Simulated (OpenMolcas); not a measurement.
**HBS (hydrogen boron sulfide) at KT3/6-31G**

Aim: the vertical electron affinity of HBS (hydrogen boron sulfide) at KT3/6-31G, from 2 runs. 

The results are computed with OpenMolcas 26.06.

### Step 1. The system as given

HBS: 3 atoms, total charge 0, spin state singlet. SMILES: `B=S`. The shape is that of a GFN2-xTB optimisation.

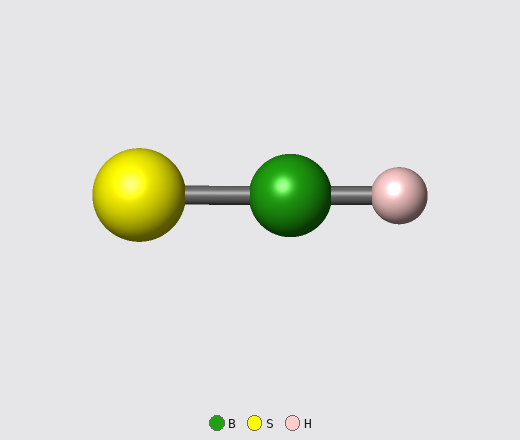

Viewed from a chosen angle; boron green, sulfur yellow, hydrogen pink.

### Step 2. A single-point energy at KT3/6-31G

File job.input:

```
* BHS Kohn-Sham DFT
&GATEWAY
BasLib
$CurrDir
Coord
3
angstrom
B       -0.041030      -0.016100       0.142540
S        0.395320       0.146510      -1.379660
H       -0.354300      -0.130410       1.237110
Basis
6-31G
Group
NoSym
&SEWARD
GridInput
Grid=Fine
End of Grid
&SCF
KSDFT
KT3
PrOrbitals
0
```

The basis set 6-31G is read from a file made from the Basis Set Exchange's data (not shown).

On the command line:

```sh
$ export MOLCAS_MEM=1860
$ pymolcas job.input > job.log
```

The log of the run, shortened:

```text
--- Start Module: gateway ---
[...]
--- Stop Module: gateway /rc=_RC_ALL_IS_WELL_ ---
--- Start Module: seward ---
[...]
      Basis functions           24
--- Stop Module: seward /rc=_RC_ALL_IS_WELL_ ---
--- Start Module: scf ---
[...]
       Convergence after  12 Iterations
[...]
::    Total KS-DFT energy                            -426.9110614805
[...]
      Total spin, S                                     0.0000000000
[...]
      Total electronic charge=   22.000000
      Total            charge=   -0.000000
[...]
      Dipole Moment (debye):
      Origin of the operator (angstrom)=    0.2689    0.0995   -0.9387
                   X= -4.4702E-01               Y= -1.6651E-01               Z=  1.5595E+00           Total=  1.6308E+00
      Quadrupole Moment (debye*angstrom):
[...]
--- Stop Module: scf /rc=_RC_ALL_IS_WELL_ ---
[...]
```

Run time: 2.1 s. Hardware: 1 thread of Arm Neoverse V2, shared host; peak memory 0.37 GiB.

### Step 3. The doublet anion

Changes to job.input since step 2:

```diff
@@ -1,2 +1,3 @@
 * BHS Kohn-Sham DFT
+>>> EXPORT MOLCAS_PRINT=2
 &GATEWAY
@@ -19,2 +20,7 @@
 &SCF
+UHF
+Charge
+-1
+Spin
+2
 KSDFT
```

The basis set 6-31G is read from a file made from the Basis Set Exchange's data (not shown).

On the command line:

```sh
$ export MOLCAS_MEM=1860
$ pymolcas job.input > job.log
```

The log of the run, shortened:

```text
--- Start Module: gateway ---
[...]
--- Stop Module: gateway /rc=_RC_ALL_IS_WELL_ ---
--- Start Module: seward ---
[...]
      Basis functions           24
--- Stop Module: seward /rc=_RC_ALL_IS_WELL_ ---
--- Start Module: scf ---
[...]
       Convergence after  21 Iterations
[...]
::    Total KS-DFT energy                            -426.8536486848
[...]
      Total spin, S                                     0.5024035219
[...]
      Total electronic charge=   23.000000
      Total            charge=   -1.000000
[...]
      Dipole Moment (debye):
      Origin of the operator (angstrom)=    0.2689    0.0995   -0.9387
                   X=  1.6867E-01               Y=  6.7861E-02               Z= -5.8482E-01           Total=  6.1243E-01
      Center of Charge (angstrom)
[...]
--- Stop Module: scf /rc=_RC_ALL_IS_WELL_ ---
[...]
```

Wall time 3.3 s (1 thread of Arm Neoverse V2, shared host); peak memory 0.37 GiB.

### Step 4. Summary of results

Level: KT3/6-31G.

| quantity | value |
| --- | --- |
| singlet HBS: total energy | -426.91106 Eh |
| singlet HBS: dipole moment | 1.63 D |
| singlet HBS: HOMO energy | -7.58 eV |
| singlet HBS: LUMO energy | -1.79 eV |
| singlet HBS: HOMO–LUMO gap | 5.79 eV |
| doublet anion: total energy | -426.85365 Eh |
| doublet anion: HOMO energy (highest over α and β) | 4.97 eV |
| doublet anion: LUMO energy (lowest over α and β) | 5.21 eV |
| doublet anion: ⟨S²⟩ | 0.755 |
| vertical electron affinity (to the doublet anion) | -1.562 eV |

**Reading.** The anion lies 1.56 eV (36 kcal/mol) above the neutral: the electron isn't bound at this level, and such a value depends on the basis. Without diffuse functions anions come out too high. Mulliken charges (doublet anion) run from -0.58 on S2 to -0.06 on H3; they depend strongly on the basis. The HOMO (doublet anion) lies at positive energy, 4.97 eV, as semi-local functionals often give for anions; only total energies tell whether the electron is bound.
